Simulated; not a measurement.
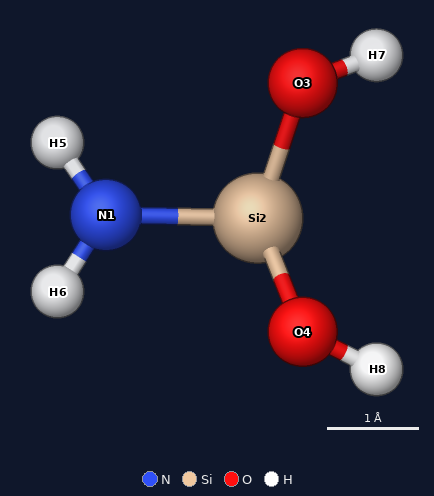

Figure 1. The input geometry of the first run (ball-and-stick view, seen at a tilt; atoms are numbered from 1 in the order of the input). Bond lengths as drawn: H–N 1.01 Å, H–O 0.96 Å, N–Si 1.70 Å and O–Si 1.65 Å.

# What a change does: single-point calculation on SiNH4O2

System: SiNH4O2, multiplicity 2, SMILES N[Si](O)O.
Method of the first run: UKS PBE0-D4/def2-TZVPP.

The geometry comes from this level: PBE0-D4/def2-TZVP. Text and figures count atoms from 1; the logs count them from 0 in places.

### Input, the first run
```yaml
crystal:
  periodic: [false, false, false]
  atoms:
    - {symbol: N, position_ang: [-0.497988, 1.267000, 0.129325]}
    - {symbol: Si, position_ang: [0.096003, -0.243642, -0.376010]}
    - {symbol: O, position_ang: [1.641629, -0.288271, 0.202587]}
    - {symbol: O, position_ang: [-0.956478, -1.334688, 0.277860]}
    - {symbol: H, position_ang: [0.071205, 2.094005, 0.065112]}
    - {symbol: H, position_ang: [-1.483642, 1.467442, 0.110502]}
    - {symbol: H, position_ang: [2.250895, -0.848017, -0.280890]}
    - {symbol: H, position_ang: [-1.029424, -2.171030, -0.184186]}
basis:
  gaussian: {orbitals: def2-TZVPP}
magnetization: {spin_polarized: true, initial_magnetization: 1}
hamiltonian: {xc: pbe0, dispersion: d4}
output: {orbitals: {seedname: orbitals}}
```

Hardware: 4 CPU threads, shared host.

### Output (the first run)
```
Functional definition: PBE0
  parameter a = 0.25
  parameter kappa = 0.804
  parameter beta = 0.06672455060314922
  exchange = (1 - a)*pbe_x(kappa = kappa, mu = beta*pi^2/3) + a*exact_x
  correlation = pbe_c(beta = beta)
984 factors; their error is unknown
mean field evaluation 1: about -13509.1342 eV, gradient 6.3e1 eV
mean field evaluation 2: about -13487.0230 eV, gradient 9.7e1 eV
mean field evaluation 4: about -13522.5325 eV, gradient 2.3e0 eV
mean field evaluation 8: about -13522.5567 eV, gradient 5.6e-2 eV
mean field evaluation 16: about -13522.5874 eV, gradient 1.3e-4 eV
mean field -13522.58744750 eV, -496.9459227567 hartree, gradient 1.7e-5 eV, S^2 0.752106; 0 other end points of the search recorded, 0 dependent functions left out
reference -13522.58747595 eV, -496.9459238020 hartree; 21, 20 occupied and 170, 171 virtual orbitals, 984 factors
Total energy: -13522.70526762 eV, -496.9502525662 hartree
```

The input of the second run differs as follows (lines with − go, lines with + come):
```diff
-  gaussian: {orbitals: def2-TZVPP}
+  gaussian: {orbitals: def2-SVP}
```

How does the second run compare with the first run?

The total energy of the second run is 237.6 kcal/mol higher, which measures the change of settings and not a stability. The HOMO goes from −5.33 to −5.07 eV. The LUMO goes from −1.52 to −1.34 eV. The basis functions go from 191 to 80.

### Output (the second run)
```
Functional definition: PBE0
  parameter a = 0.25
  parameter kappa = 0.804
  parameter beta = 0.06672455060314922
  exchange = (1 - a)*pbe_x(kappa = kappa, mu = beta*pi^2/3) + a*exact_x
  correlation = pbe_c(beta = beta)
778 factors; integrals over basis functions are off by at most 6.6e-4 eV
mean field evaluation 1: about -13501.2092 eV, gradient 5.5e1 eV
mean field evaluation 2: about -13487.4780 eV, gradient 7.9e1 eV
mean field evaluation 4: about -13512.1611 eV, gradient 1.2e0 eV
mean field evaluation 8: about -13512.2827 eV, gradient 5.5e-2 eV
mean field evaluation 16: about -13512.2827 eV, gradient 9.8e-5 eV
mean field -13512.28268920 eV, -496.5672298738 hartree, gradient 2.3e-5 eV, S^2 0.751831; 0 other end points of the search recorded, 0 dependent functions left out
reference -13512.28271342 eV, -496.5672307640 hartree; 21, 20 occupied and 59, 60 virtual orbitals, 778 factors
Total energy: -13512.40050509 eV, -496.5715595281 hartree
```

### The two runs side by side

| quantity | the first run | the second run |
| --- | --- | --- |
| outcome | converged | converged |
| total energy (hartree) | −496.950253 | −496.571560 |
| HOMO (eV) | −5.33 | −5.07 |
| LUMO (eV) | −1.52 | −1.34 |
| ⟨S²⟩ | 0.752 | 0.752 |
| basis functions | 191 | 80 |
| wall time (shared host) | 1.4 s | 0.6 s |
